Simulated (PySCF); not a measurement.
# Run report: C$_{6}$H$_{9}$FO, NMR shielding calculation

The run: NMR shielding calculation of C$_{6}$H$_{9}$FO. Method and program: GIAO PBE0/pcSseg-1 NMR shielding, non-relativistic, gas phase (PySCF 2.14.0).

The geometry comes from this level: PBE0-D3(BJ)/def2-SVP. Figures and captions count atoms from 1; the log counts them from 0 in places.

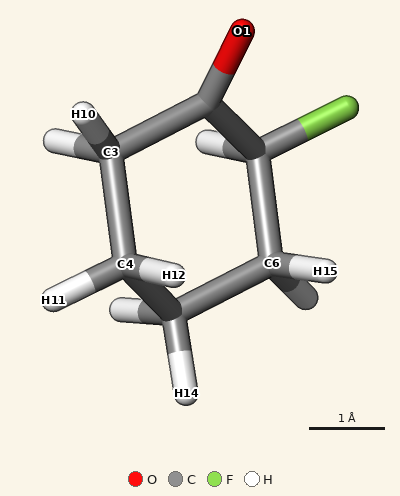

The structure as given in the input (stick view, seen at a tilt; atoms are numbered from 1 in the order of the input).

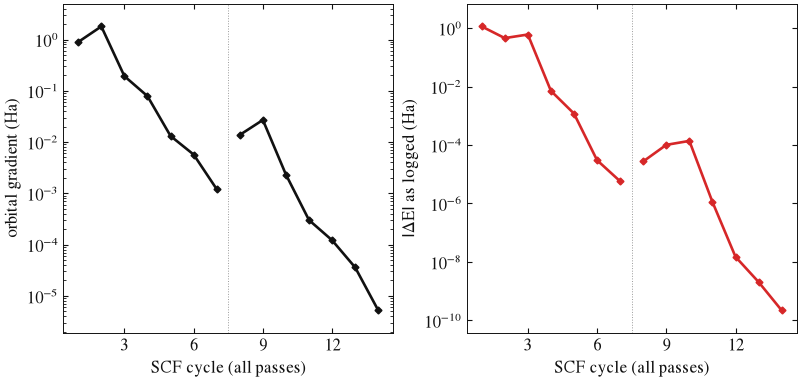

Convergence of the self-consistent field: orbital gradient and size of the energy change against the SCF cycle. The dotted line marks the change from a coarse to the final integration grid. The first 7 cycles use a coarse grid, the final grid takes over at cycle 8, and the field converges after 14 cycles in all.

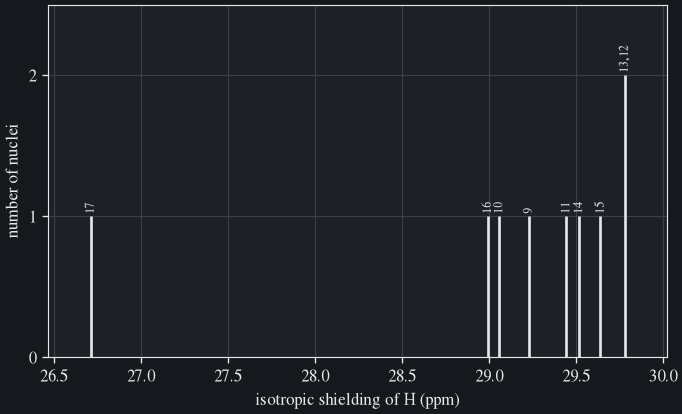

Isotropic shieldings of the hydrogen nuclei in this fixed geometry, labelled by atom number; shielding grows to the right, so chemical shift grows to the left. The least shielded is H17 (26.7 ppm), the most shielded H12 (29.8 ppm).

These pictures come from the run below.

**Input file**
```
{"job": {"xc": "PBE0", "basis": "pcSseg-1", "kind": "nmr", "pop": false}, "charge": 0, "multiplicity": 1}
O     -1.001622     2.477891     0.167293
C     -0.647349     1.378820    -0.169157
C     -1.523033     0.147088    -0.092626
C     -0.832157    -0.978072     0.682995
C      0.556353    -1.266301     0.123844
C      1.417433    -0.008837     0.105060
C      0.756597     1.106987    -0.693740
F      1.511547     2.240064    -0.647822
H     -1.722446    -0.192201    -1.125555
H     -2.482859     0.440968     0.354452
H     -1.456604    -1.884703     0.663438
H     -0.744548    -0.682373     1.742754
H      0.465064    -1.668041    -0.901537
H      1.053478    -2.049151     0.717188
H      1.570606     0.363407     1.132620
H      2.414861    -0.206421    -0.316788
H      0.657682     0.792905    -1.752328
```

The first line tells a small driver script what to run in PySCF; the rest is the geometry in Å.

Launched with:
```bash
OMP_NUM_THREADS=1 python <driver script> task.json out
```

**Output**
```
coarse grid: 14272 points
cycle   1  E = -408.4037716964  dE =  1.139e+00  |g| = 8.936e-01  |ddm| = 3.608e+00
cycle   2  E = -407.9497828797  dE =  4.540e-01  |g| = 1.799e+00  |ddm| = 2.586e+00
cycle   3  E = -408.5517890640  dE = -6.020e-01  |g| = 1.928e-01  |ddm| = 1.989e+00
cycle   4  E = -408.5589214970  dE = -7.132e-03  |g| = 7.855e-02  |ddm| = 2.004e-01
cycle   5  E = -408.5601112834  dE = -1.190e-03  |g| = 1.312e-02  |ddm| = 6.572e-02
cycle   6  E = -408.5601415119  dE = -3.023e-05  |g| = 5.702e-03  |ddm| = 1.339e-02
cycle   7  E = -408.5601472603  dE = -5.748e-06  |g| = 1.205e-03  |ddm| = 5.211e-03
final grid: 138408 points
cycle   8  E = -408.6267137269  dE = -2.743e-05  |g| = 1.377e-02  |ddm| = 3.026e-02
cycle   9  E = -408.6266124944  dE =  1.012e-04  |g| = 2.696e-02  |ddm| = 3.016e-02
cycle  10  E = -408.6267507098  dE = -1.382e-04  |g| = 2.318e-03  |ddm| = 2.094e-02
cycle  11  E = -408.6267518388  dE = -1.129e-06  |g| = 3.004e-04  |ddm| = 1.850e-03
cycle  12  E = -408.6267518538  dE = -1.498e-08  |g| = 1.215e-04  |ddm| = 4.075e-04
cycle  13  E = -408.6267518558  dE = -2.059e-09  |g| = 3.586e-05  |ddm| = 1.096e-04
cycle  14  E = -408.6267518560  dE = -2.206e-10  |g| = 5.214e-06  |ddm| = 3.170e-05
converged SCF energy = -408.6267518560

GIAO shielding tensors (ppm)
atom      isotropic    diamagn.    paramagn.     s11        s22        s33       span
  0 O     -335.601     394.761    -730.362   -952.758   -419.399    365.355   1318.114
  1 C      -23.791     248.406    -272.197   -112.768    -55.610     97.006    209.774
  2 C      141.962     251.449    -109.487    123.157    139.321    163.408     40.251
  3 C      155.210     246.853     -91.643    143.564    153.175    168.892     25.328
  4 C      158.672     247.704     -89.032    153.578    154.718    167.719     14.141
  5 C      147.625     247.642    -100.017    125.882    150.202    166.791     40.909
  6 C       90.727     247.605    -156.878     57.163     78.627    136.391     79.228
  7 F      389.804     468.224     -78.421    375.531    386.009    407.872     32.341
  8 H       29.229      29.914      -0.686     26.727     27.383     33.577      6.849
  9 H       29.059      29.541      -0.483     25.146     27.500     34.530      9.383
 10 H       29.444      29.061       0.384     24.531     27.565     36.237     11.706
 11 H       29.798      30.052      -0.254     25.710     28.308     35.378      9.668
 12 H       29.760      30.323      -0.563     25.774     28.470     35.037      9.263
 13 H       29.517      29.100       0.417     24.768     27.458     36.325     11.557
 14 H       29.640      29.984      -0.344     26.255     28.573     34.093      7.838
 15 H       28.992      29.088      -0.095     24.393     27.765     34.819     10.426
 16 H       26.713      29.584      -2.871     22.214     28.196     29.728      7.514
```

**Summary**

| quantity | value |
| --- | --- |
| outcome | converged |
| total energy | −408.626752 hartree |
| HOMO | −7.25 eV |
| LUMO | −0.69 eV |
| dipole moment | 4.47 D |
| isotropic shielding, O | −335.6 ppm |
| isotropic shielding, C | −23.8 to 158.7 ppm |
| isotropic shielding, F | 389.8 ppm |
| isotropic shielding, H | 26.7 to 29.8 ppm |
| hardware | 1 CPU thread, shared host |
| wall time | 26 s |
| peak memory | 0.94 GiB |

Hardware: one thread of Arm Neoverse V1. The machine was shared with other jobs.
